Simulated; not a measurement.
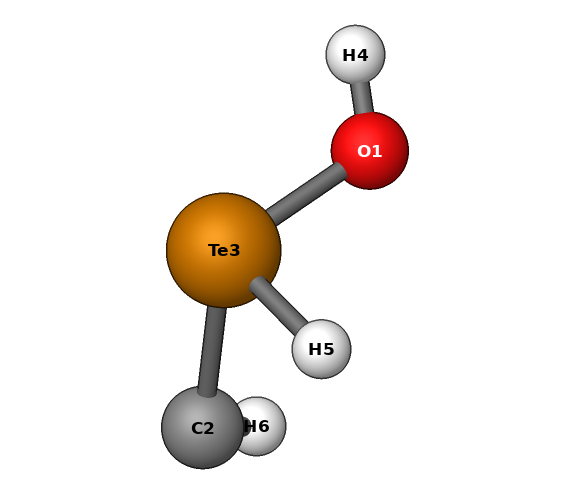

The questions are on Mulliken charges. Charge +1, singlet. The computed structure is the end point of a PBE0-D4/def2-TZVP optimisation. No frequency run is at hand to confirm it as a minimum. Method: RKS PBE0-D4/def2-TZVP, core potentials on Te.

Q: Which atom carries the highest charge (most positive or least negative)?

A: Te3 (0.83 e).

Q: And the lowest?

A: O1 (−0.50 e).

List the Mulliken charges.

```json
{"atom": "O1", "value (e)": "−0.50"}
{"atom": "C2", "value (e)": "−0.12"}
{"atom": "Te3", "value (e)": "0.83"}
{"atom": "H4", "value (e)": "0.37"}
{"atom": "H5", "value (e)": "0.19"}
{"atom": "H6", "value (e)": "0.23"}
```

Mulliken values depend strongly on the basis set and can even reverse the polarity of a bond.

The PBE0-D4/def2-TZVP run behind this (6 atoms in its input) took 56 s on 2 threads of Arm Neoverse V1. The host was shared, so the time is rough. The program was a development build.
